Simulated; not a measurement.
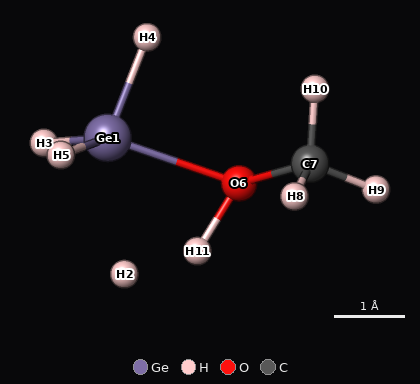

*The structure as given in the input (ball-and-stick view, seen at an oblique angle; atoms are numbered from 1 in the order of the input). Sticks mark near contacts.*

**Run report: CH8GeO, molecular dynamics (part 1 of 3)**

CH8GeO, computed with RKS B3LYP-D4/def2-mTZVP.

It belongs to a series of runs on one base structure; here: dynamics from the highest image of the converged band. Figures and captions count atoms from 1; the log counts them from 0 in places.

The input:
```yaml
crystal:
  periodic: [false, false, false]
  atoms:
    - { symbol: Ge, position_ang: [-0.10879, 0.010017, -0.193559] }
    - { symbol: H, position_ang: [-0.10342, -0.853455, 1.594032] }
    - { symbol: H, position_ang: [0.999691, 0.951404, 0.29946] }
    - { symbol: H, position_ang: [-0.838924, 0.74223, -1.360328] }
    - { symbol: H, position_ang: [0.36303, -1.339593, -0.76106] }
    - { symbol: O, position_ang: [-1.855912, 0.041466, 0.822014] }
    - { symbol: C, position_ang: [-3.047934, -0.557554, 0.293806] }
    - { symbol: H, position_ang: [-2.929756, -1.639876, 0.193666] }
    - { symbol: H, position_ang: [-3.877894, -0.341891, 0.965761] }
    - { symbol: H, position_ang: [-3.259646, -0.12536, -0.683751] }
    - { symbol: H, position_ang: [-1.167046, -0.566789, 1.514358] }
basis:
  gaussian: { orbitals: def2-mTZVP }
hamiltonian:
  xc: b3lyp
  dispersion: d4
md:
  timestep: 0.5
  n_steps: 192
  ensemble: nve
  temperature: 300.0
  initial_velocities: maxwell_boltzmann
  seed: 9844
```

Machine: 2 threads of Intel Xeon @ 2.50GHz (Skylake/Cascade Lake), 12 GiB of memory available, shared host.

Launched with:
```bash
dft run input.yaml --threads 2 --pin off --max-ram 3072MiB --backend cpu --events-out ev --progress --plain --runs-dir out
```

Log:
```
Engine: dft, x86_64-unknown-linux-gnu
Functional definition: B3LYP
  parameter a0 = 0.2
  parameter ax = 0.72
  parameter ac = 0.81
  exchange = (1 - a0 - ax)*slater_x + ax*b88_x + a0*exact_x
  correlation = (1 - ac)*vwn_rpa_c + ac*lyp_c
1073 factors; integrals over basis functions are off by at most 5.2e-4 eV
mean field evaluation 1: about -59727.0459 eV, gradient 5.5e1 eV
mean field evaluation 2: about -59713.5574 eV, gradient 1.0e2 eV
mean field evaluation 4: about -59732.3246 eV, gradient 5.0e0 eV
mean field evaluation 8: about -59732.3952 eV, gradient 8.7e-2 eV
mean field -59732.39525864 eV, -2195.1250376832 hartree, gradient 2.3e-5 eV, S^2 0.000000; 0 other end points of the search recorded, 0 dependent functions left out
the calculation of the forces begins
reference -59732.39552798 eV, -2195.1250475812 hartree; 27, 27 occupied and 76, 76 virtual orbitals, 1073 factors
md step     0: t =     0.00 fs  T =   300.0 K  F+E_penalty+E_count = -59732.68515395 eV  E_kin = 0.349002 eV  conserved = -59732.33615195 eV  (25 SCF iters)
these checks for a lower state are left out or cut short: starts, cluster_reference, orbital_swaps, neighbouring_geometries, increment
1073 factors; integrals over basis functions are off by at most 5.1e-4 eV
mean field evaluation 16: about -59732.3592 eV, gradient 9.2e-1 eV
mean field -59732.38892905 eV, -2195.1248050752 hartree, gradient 2.1e-5 eV, S^2 0.000000; 0 other end points of the search recorded, 0 dependent functions left out
the calculation of the forces begins
reference -59732.38919843 eV, -2195.1248149746 hartree; 27, 27 occupied and 76, 76 virtual orbitals, 1073 factors
md step     1: t =     0.50 fs  T =   294.5 K  F+E_penalty+E_count = -59732.67863169 eV  E_kin = 0.342565 eV  conserved = -59732.33606664 eV  (30 SCF iters, 3 dispersion substeps)
[... from here on the SCF iterations and repeated set-up lines of each step are left out, up to the last step ...]
md step     2: t =     1.00 fs  T =   279.0 K  F+E_penalty+E_count = -59732.66038540 eV  E_kin = 0.324523 eV  conserved = -59732.33586263 eV  (30 SCF iters, 3 dispersion substeps)
md step     3: t =     1.50 fs  T =   256.1 K  F+E_penalty+E_count = -59732.63356924 eV  E_kin = 0.297982 eV  conserved = -59732.33558705 eV  (30 SCF iters, 3 dispersion substeps)
md step     4: t =     2.00 fs  T =   229.7 K  F+E_penalty+E_count = -59732.60249764 eV  E_kin = 0.267203 eV  conserved = -59732.33529482 eV  (24 SCF iters, 3 dispersion substeps)
md step     5: t =     2.50 fs  T =   203.5 K  F+E_penalty+E_count = -59732.57178068 eV  E_kin = 0.236742 eV  conserved = -59732.33503857 eV  (24 SCF iters, 3 dispersion substeps)
md step     6: t =     3.00 fs  T =   181.0 K  F+E_penalty+E_count = -59732.54548297 eV  E_kin = 0.210621 eV  conserved = -59732.33486187 eV  (24 SCF iters, 3 dispersion substeps)
md step     7: t =     3.50 fs  T =   164.7 K  F+E_penalty+E_count = -59732.52643116 eV  E_kin = 0.191640 eV  conserved = -59732.33479144 eV  (24 SCF iters, 3 dispersion substeps)
md step     8: t =     4.00 fs  T =   155.6 K  F+E_penalty+E_count = -59732.51579025 eV  E_kin = 0.180959 eV  conserved = -59732.33483088 eV  (24 SCF iters, 3 dispersion substeps)
md step     9: t =     4.50 fs  T =   153.0 K  F+E_penalty+E_count = -59732.51300351 eV  E_kin = 0.178045 eV  conserved = -59732.33495835 eV  (24 SCF iters, 3 dispersion substeps)
md step    10: t =     5.00 fs  T =   155.6 K  F+E_penalty+E_count = -59732.51613189 eV  E_kin = 0.181001 eV  conserved = -59732.33513100 eV  (24 SCF iters, 3 dispersion substeps)
md step    11: t =     5.50 fs  T =   160.9 K  F+E_penalty+E_count = -59732.52253151 eV  E_kin = 0.187238 eV  conserved = -59732.33529358 eV  (23 SCF iters, 3 dispersion substeps)
md step    12: t =     6.00 fs  T =   167.0 K  F+E_penalty+E_count = -59732.52971179 eV  E_kin = 0.194317 eV  conserved = -59732.33539509 eV  (30 SCF iters, 3 dispersion substeps)
md step    13: t =     6.50 fs  T =   172.5 K  F+E_penalty+E_count = -59732.53612285 eV  E_kin = 0.200717 eV  conserved = -59732.33540620 eV  (30 SCF iters, 3 dispersion substeps)
md step    14: t =     7.00 fs  T =   177.3 K  F+E_penalty+E_count = -59732.54159973 eV  E_kin = 0.206267 eV  conserved = -59732.33533292 eV  (30 SCF iters, 3 dispersion substeps)
md step    15: t =     7.50 fs  T =   182.3 K  F+E_penalty+E_count = -59732.54726702 eV  E_kin = 0.212051 eV  conserved = -59732.33521602 eV  (30 SCF iters, 3 dispersion substeps)
md step    16: t =     8.00 fs  T =   188.9 K  F+E_penalty+E_count = -59732.55491953 eV  E_kin = 0.219807 eV  conserved = -59732.33511289 eV  (30 SCF iters, 3 dispersion substeps)
md step    17: t =     8.50 fs  T =   198.6 K  F+E_penalty+E_count = -59732.56616241 eV  E_kin = 0.231093 eV  conserved = -59732.33506904 eV  (30 SCF iters, 3 dispersion substeps)
md step    18: t =     9.00 fs  T =   212.0 K  F+E_penalty+E_count = -59732.58174263 eV  E_kin = 0.246646 eV  conserved = -59732.33509635 eV  (25 SCF iters, 3 dispersion substeps)
md step    19: t =     9.50 fs  T =   228.8 K  F+E_penalty+E_count = -59732.60138145 eV  E_kin = 0.266205 eV  conserved = -59732.33517656 eV  (28 SCF iters, 3 dispersion substeps)
md step    20: t =    10.00 fs  T =   248.2 K  F+E_penalty+E_count = -59732.62406794 eV  E_kin = 0.288784 eV  conserved = -59732.33528406 eV  (28 SCF iters, 3 dispersion substeps)
md step    21: t =    10.50 fs  T =   269.1 K  F+E_penalty+E_count = -59732.64849254 eV  E_kin = 0.313089 eV  conserved = -59732.33540368 eV  (29 SCF iters, 3 dispersion substeps)
md step    22: t =    11.00 fs  T =   290.4 K  F+E_penalty+E_count = -59732.67334804 eV  E_kin = 0.337822 eV  conserved = -59732.33552569 eV  (29 SCF iters, 3 dispersion substeps)
md step    23: t =    11.50 fs  T =   311.1 K  F+E_penalty+E_count = -59732.69756189 eV  E_kin = 0.361947 eV  conserved = -59732.33561442 eV  (29 SCF iters, 3 dispersion substeps)
md step    24: t =    12.00 fs  T =   331.2 K  F+E_penalty+E_count = -59732.72085670 eV  E_kin = 0.385269 eV  conserved = -59732.33558796 eV  (30 SCF iters, 3 dispersion substeps)
md step    25: t =    12.50 fs  T =   352.0 K  F+E_penalty+E_count = -59732.74487418 eV  E_kin = 0.409517 eV  conserved = -59732.33535744 eV  (30 SCF iters, 3 dispersion substeps)
md step    26: t =    13.00 fs  T =   377.6 K  F+E_penalty+E_count = -59732.77421156 eV  E_kin = 0.439261 eV  conserved = -59732.33495073 eV  (30 SCF iters, 3 dispersion substeps)
md step    27: t =    13.50 fs  T =   413.5 K  F+E_penalty+E_count = -59732.81564047 eV  E_kin = 0.481023 eV  conserved = -59732.33461706 eV  (30 SCF iters, 3 dispersion substeps)
md step    28: t =    14.00 fs  T =   463.8 K  F+E_penalty+E_count = -59732.87426351 eV  E_kin = 0.539551 eV  conserved = -59732.33471276 eV  (30 SCF iters, 3 dispersion substeps)
md step    29: t =    14.50 fs  T =   527.0 K  F+E_penalty+E_count = -59732.94845610 eV  E_kin = 0.613087 eV  conserved = -59732.33536893 eV  (30 SCF iters, 3 dispersion substeps)
md step    30: t =    15.00 fs  T =   594.8 K  F+E_penalty+E_count = -59733.02820959 eV  E_kin = 0.691903 eV  conserved = -59732.33630694 eV  (30 SCF iters, 3 dispersion substeps)
md step    31: t =    15.50 fs  T =   655.2 K  F+E_penalty+E_count = -59733.09931262 eV  E_kin = 0.762256 eV  conserved = -59732.33705649 eV  (29 SCF iters, 3 dispersion substeps)
md step    32: t =    16.00 fs  T =   698.9 K  F+E_penalty+E_count = -59733.15031993 eV  E_kin = 0.813007 eV  conserved = -59732.33731298 eV  (29 SCF iters, 3 dispersion substeps)
md step    33: t =    16.50 fs  T =   722.2 K  F+E_penalty+E_count = -59733.17724582 eV  E_kin = 0.840179 eV  conserved = -59732.33706712 eV  (29 SCF iters, 3 dispersion substeps)
md step    34: t =    17.00 fs  T =   728.5 K  F+E_penalty+E_count = -59733.18393546 eV  E_kin = 0.847437 eV  conserved = -59732.33649841 eV  (28 SCF iters, 3 dispersion substeps)
md step    35: t =    17.50 fs  T =   725.2 K  F+E_penalty+E_count = -59733.17944235 eV  E_kin = 0.843608 eV  conserved = -59732.33583451 eV  (28 SCF iters, 3 dispersion substeps)
md step    36: t =    18.00 fs  T =   721.4 K  F+E_penalty+E_count = -59733.17448471 eV  E_kin = 0.839207 eV  conserved = -59732.33527757 eV  (26 SCF iters, 3 dispersion substeps)
md step    37: t =    18.50 fs  T =   724.8 K  F+E_penalty+E_count = -59733.17818602 eV  E_kin = 0.843204 eV  conserved = -59732.33498218 eV  (29 SCF iters, 3 dispersion substeps)
md step    38: t =    19.00 fs  T =   739.7 K  F+E_penalty+E_count = -59733.19555765 eV  E_kin = 0.860519 eV  conserved = -59732.33503837 eV  (29 SCF iters, 3 dispersion substeps)
md step    39: t =    19.50 fs  T =   765.6 K  F+E_penalty+E_count = -59733.22604921 eV  E_kin = 0.890604 eV  conserved = -59732.33544517 eV  (28 SCF iters, 3 dispersion substeps)
md step    40: t =    20.00 fs  T =   797.3 K  F+E_penalty+E_count = -59733.26358618 eV  E_kin = 0.927499 eV  conserved = -59732.33608688 eV  (29 SCF iters, 3 dispersion substeps)
md step    41: t =    20.50 fs  T =   826.7 K  F+E_penalty+E_count = -59733.29845026 eV  E_kin = 0.961722 eV  conserved = -59732.33672820 eV  (29 SCF iters, 3 dispersion substeps)
md step    42: t =    21.00 fs  T =   845.8 K  F+E_penalty+E_count = -59733.32102964 eV  E_kin = 0.983980 eV  conserved = -59732.33704923 eV  (29 SCF iters, 3 dispersion substeps)
md step    43: t =    21.50 fs  T =   851.0 K  F+E_penalty+E_count = -59733.32676492 eV  E_kin = 0.989997 eV  conserved = -59732.33676829 eV  (29 SCF iters, 3 dispersion substeps)
md step    44: t =    22.00 fs  T =   846.2 K  F+E_penalty+E_count = -59733.32026542 eV  E_kin = 0.984389 eV  conserved = -59732.33587651 eV  (28 SCF iters, 3 dispersion substeps)
md step    45: t =    22.50 fs  T =   842.6 K  F+E_penalty+E_count = -59733.31510434 eV  E_kin = 0.980274 eV  conserved = -59732.33483031 eV  (29 SCF iters, 3 dispersion substeps)
md step    46: t =    23.00 fs  T =   853.1 K  F+E_penalty+E_count = -59733.32682395 eV  E_kin = 0.992470 eV  conserved = -59732.33435360 eV  (28 SCF iters, 3 dispersion substeps)
md step    47: t =    23.50 fs  T =   883.3 K  F+E_penalty+E_count = -59733.36239541 eV  E_kin = 1.027578 eV  conserved = -59732.33481758 eV  (29 SCF iters, 3 dispersion substeps)
md step    48: t =    24.00 fs  T =   927.5 K  F+E_penalty+E_count = -59733.41490717 eV  E_kin = 1.079037 eV  conserved = -59732.33587059 eV  (29 SCF iters, 3 dispersion substeps)
md step    49: t =    24.50 fs  T =   972.8 K  F+E_penalty+E_count = -59733.46853567 eV  E_kin = 1.131718 eV  conserved = -59732.33681783 eV  (29 SCF iters, 3 dispersion substeps)
md step    50: t =    25.00 fs  T =  1006.9 K  F+E_penalty+E_count = -59733.50864748 eV  E_kin = 1.171419 eV  conserved = -59732.33722843 eV  (28 SCF iters, 3 dispersion substeps)
md step    51: t =    25.50 fs  T =  1024.1 K  F+E_penalty+E_count = -59733.52846339 eV  E_kin = 1.191358 eV  conserved = -59732.33710550 eV  (29 SCF iters, 3 dispersion substeps)
md step    52: t =    26.00 fs  T =  1025.3 K  F+E_penalty+E_count = -59733.52943210 eV  E_kin = 1.192757 eV  conserved = -59732.33667553 eV  (29 SCF iters, 3 dispersion substeps)
md step    53: t =    26.50 fs  T =  1015.9 K  F+E_penalty+E_count = -59733.51801456 eV  E_kin = 1.181850 eV  conserved = -59732.33616439 eV  (29 SCF iters, 3 dispersion substeps)
md step    54: t =    27.00 fs  T =  1002.7 K  F+E_penalty+E_count = -59733.50218542 eV  E_kin = 1.166471 eV  conserved = -59732.33571420 eV  (30 SCF iters, 3 dispersion substeps)
md step    55: t =    27.50 fs  T =   991.7 K  F+E_penalty+E_count = -59733.48906621 eV  E_kin = 1.153666 eV  conserved = -59732.33540041 eV  (27 SCF iters, 3 dispersion substeps)
md step    56: t =    28.00 fs  T =   987.1 K  F+E_penalty+E_count = -59733.48358772 eV  E_kin = 1.148316 eV  conserved = -59732.33527155 eV  (29 SCF iters, 3 dispersion substeps)
md step    57: t =    28.50 fs  T =   990.5 K  F+E_penalty+E_count = -59733.48765161 eV  E_kin = 1.152285 eV  conserved = -59732.33536652 eV  (29 SCF iters, 3 dispersion substeps)
md step    58: t =    29.00 fs  T =  1000.5 K  F+E_penalty+E_count = -59733.49956812 eV  E_kin = 1.163880 eV  conserved = -59732.33568856 eV  (29 SCF iters, 3 dispersion substeps)
md step    59: t =    29.50 fs  T =  1012.6 K  F+E_penalty+E_count = -59733.51417068 eV  E_kin = 1.178028 eV  conserved = -59732.33614306 eV  (29 SCF iters, 3 dispersion substeps)
md step    60: t =    30.00 fs  T =  1021.2 K  F+E_penalty+E_count = -59733.52448188 eV  E_kin = 1.187990 eV  conserved = -59732.33649199 eV  (29 SCF iters, 3 dispersion substeps)
md step    61: t =    30.50 fs  T =  1022.1 K  F+E_penalty+E_count = -59733.52545147 eV  E_kin = 1.189028 eV  conserved = -59732.33642328 eV  (29 SCF iters, 3 dispersion substeps)
md step    62: t =    31.00 fs  T =  1016.6 K  F+E_penalty+E_count = -59733.51850891 eV  E_kin = 1.182705 eV  conserved = -59732.33580426 eV  (29 SCF iters, 3 dispersion substeps)
md step    63: t =    31.50 fs  T =  1012.8 K  F+E_penalty+E_count = -59733.51315439 eV  E_kin = 1.178195 eV  conserved = -59732.33495944 eV  (29 SCF iters, 3 dispersion substeps)
md step    64: t =    32.00 fs  T =  1020.6 K  F+E_penalty+E_count = -59733.52188680 eV  E_kin = 1.187332 eV  conserved = -59732.33455493 eV  (29 SCF iters, 3 dispersion substeps)
md step    65: t =    32.50 fs  T =  1044.9 K  F+E_penalty+E_count = -59733.55056615 eV  E_kin = 1.215592 eV  conserved = -59732.33497458 eV  (29 SCF iters, 3 dispersion substeps)
md step    66: t =    33.00 fs  T =  1080.6 K  F+E_penalty+E_count = -59733.59299780 eV  E_kin = 1.257105 eV  conserved = -59732.33589252 eV  (29 SCF iters, 3 dispersion substeps)
md step    67: t =    33.50 fs  T =  1116.5 K  F+E_penalty+E_count = -59733.63552959 eV  E_kin = 1.298886 eV  conserved = -59732.33664359 eV  (29 SCF iters, 3 dispersion substeps)
md step    68: t =    34.00 fs  T =  1143.1 K  F+E_penalty+E_count = -59733.66669236 eV  E_kin = 1.329841 eV  conserved = -59732.33685151 eV  (29 SCF iters, 3 dispersion substeps)
md step    69: t =    34.50 fs  T =  1157.4 K  F+E_penalty+E_count = -59733.68305016 eV  E_kin = 1.346462 eV  conserved = -59732.33658800 eV  (29 SCF iters, 3 dispersion substeps)
md step    70: t =    35.00 fs  T =  1162.5 K  F+E_penalty+E_count = -59733.68854907 eV  E_kin = 1.352424 eV  conserved = -59732.33612492 eV  (29 SCF iters, 3 dispersion substeps)
md step    71: t =    35.50 fs  T =  1164.7 K  F+E_penalty+E_count = -59733.69058679 eV  E_kin = 1.354898 eV  conserved = -59732.33568923 eV  (29 SCF iters, 3 dispersion substeps)
md step    72: t =    36.00 fs  T =  1169.9 K  F+E_penalty+E_count = -59733.69643314 eV  E_kin = 1.361045 eV  conserved = -59732.33538785 eV  (29 SCF iters, 3 dispersion substeps)
md step    73: t =    36.50 fs  T =  1182.9 K  F+E_penalty+E_count = -59733.71133387 eV  E_kin = 1.376087 eV  conserved = -59732.33524670 eV  (29 SCF iters, 3 dispersion substeps)
md step    74: t =    37.00 fs  T =  1205.7 K  F+E_penalty+E_count = -59733.73788382 eV  E_kin = 1.402612 eV  conserved = -59732.33527198 eV  (27 SCF iters, 3 dispersion substeps)
md step    75: t =    37.50 fs  T =  1238.1 K  F+E_penalty+E_count = -59733.77582438 eV  E_kin = 1.440346 eV  conserved = -59732.33547824 eV  (29 SCF iters, 3 dispersion substeps)
md step    76: t =    38.00 fs  T =  1277.4 K  F+E_penalty+E_count = -59733.82187791 eV  E_kin = 1.486019 eV  conserved = -59732.33585897 eV  (29 SCF iters, 3 dispersion substeps)
md step    77: t =    38.50 fs  T =  1318.4 K  F+E_penalty+E_count = -59733.87003474 eV  E_kin = 1.533716 eV  conserved = -59732.33631855 eV  (29 SCF iters, 3 dispersion substeps)
md step    78: t =    39.00 fs  T =  1355.2 K  F+E_penalty+E_count = -59733.91321280 eV  E_kin = 1.576577 eV  conserved = -59732.33663628 eV  (29 SCF iters, 3 dispersion substeps)
md step    79: t =    39.50 fs  T =  1384.0 K  F+E_penalty+E_count = -59733.94665022 eV  E_kin = 1.610086 eV  conserved = -59732.33656422 eV  (29 SCF iters, 3 dispersion substeps)
md step    80: t =    40.00 fs  T =  1405.7 K  F+E_penalty+E_count = -59733.97141074 eV  E_kin = 1.635327 eV  conserved = -59732.33608385 eV  (29 SCF iters, 3 dispersion substeps)
md step    81: t =    40.50 fs  T =  1425.9 K  F+E_penalty+E_count = -59733.99434142 eV  E_kin = 1.658755 eV  conserved = -59732.33558609 eV  (29 SCF iters, 3 dispersion substeps)
md step    82: t =    41.00 fs  T =  1449.8 K  F+E_penalty+E_count = -59734.02227467 eV  E_kin = 1.686665 eV  conserved = -59732.33560959 eV  (30 SCF iters, 3 dispersion substeps)
md step    83: t =    41.50 fs  T =  1476.9 K  F+E_penalty+E_count = -59734.05444465 eV  E_kin = 1.718182 eV  conserved = -59732.33626268 eV  (30 SCF iters, 3 dispersion substeps)
md step    84: t =    42.00 fs  T =  1499.1 K  F+E_penalty+E_count = -59734.08105457 eV  E_kin = 1.743994 eV  conserved = -59732.33706069 eV  (30 SCF iters, 3 dispersion substeps)
md step    85: t =    42.50 fs  T =  1506.7 K  F+E_penalty+E_count = -59734.09016923 eV  E_kin = 1.752750 eV  conserved = -59732.33741905 eV  (30 SCF iters, 3 dispersion substeps)
md step    86: t =    43.00 fs  T =  1494.9 K  F+E_penalty+E_count = -59734.07624104 eV  E_kin = 1.739104 eV  conserved = -59732.33713695 eV  (30 SCF iters, 3 dispersion substeps)
md step    87: t =    43.50 fs  T =  1467.3 K  F+E_penalty+E_count = -59734.04335383 eV  E_kin = 1.706951 eV  conserved = -59732.33640285 eV  (30 SCF iters, 3 dispersion substeps)
md step    88: t =    44.00 fs  T =  1433.1 K  F+E_penalty+E_count = -59734.00268405 eV  E_kin = 1.667145 eV  conserved = -59732.33553893 eV  (29 SCF iters, 3 dispersion substeps)
md step    89: t =    44.50 fs  T =  1403.6 K  F+E_penalty+E_count = -59733.96766213 eV  E_kin = 1.632850 eV  conserved = -59732.33481179 eV  (30 SCF iters, 3 dispersion substeps)
md step    90: t =    45.00 fs  T =  1388.5 K  F+E_penalty+E_count = -59733.94973397 eV  E_kin = 1.615352 eV  conserved = -59732.33438239 eV  (30 SCF iters, 3 dispersion substeps)
md step    91: t =    45.50 fs  T =  1393.7 K  F+E_penalty+E_count = -59733.95567198 eV  E_kin = 1.621345 eV  conserved = -59732.33432668 eV  (30 SCF iters, 3 dispersion substeps)
md step    92: t =    46.00 fs  T =  1419.7 K  F+E_penalty+E_count = -59733.98627035 eV  E_kin = 1.651611 eV  conserved = -59732.33465905 eV  (29 SCF iters, 3 dispersion substeps)
md step    93: t =    46.50 fs  T =  1462.0 K  F+E_penalty+E_count = -59734.03613551 eV  E_kin = 1.700807 eV  conserved = -59732.33532807 eV  (26 SCF iters, 3 dispersion substeps)
md step    94: t =    47.00 fs  T =  1511.6 K  F+E_penalty+E_count = -59734.09463866 eV  E_kin = 1.758454 eV  conserved = -59732.33618505 eV  (30 SCF iters, 3 dispersion substeps)
md step    95: t =    47.50 fs  T =  1557.2 K  F+E_penalty+E_count = -59734.14846589 eV  E_kin = 1.811514 eV  conserved = -59732.33695156 eV  (29 SCF iters, 3 dispersion substeps)
md step    96: t =    48.00 fs  T =  1589.3 K  F+E_penalty+E_count = -59734.18610526 eV  E_kin = 1.848845 eV  conserved = -59732.33726049 eV  (30 SCF iters, 3 dispersion substeps)
md step    97: t =    48.50 fs  T =  1604.4 K  F+E_penalty+E_count = -59734.20338724 eV  E_kin = 1.866520 eV  conserved = -59732.33686723 eV  (30 SCF iters, 3 dispersion substeps)
```

Time and hardware: the B3LYP-D4/def2-mTZVP dynamics run behind this (11 atoms in its input) took 10 min on 2 threads of Intel Xeon Platinum 8259CL (Skylake/Cascade Lake). The machine was shared with other jobs. The program was a development build.
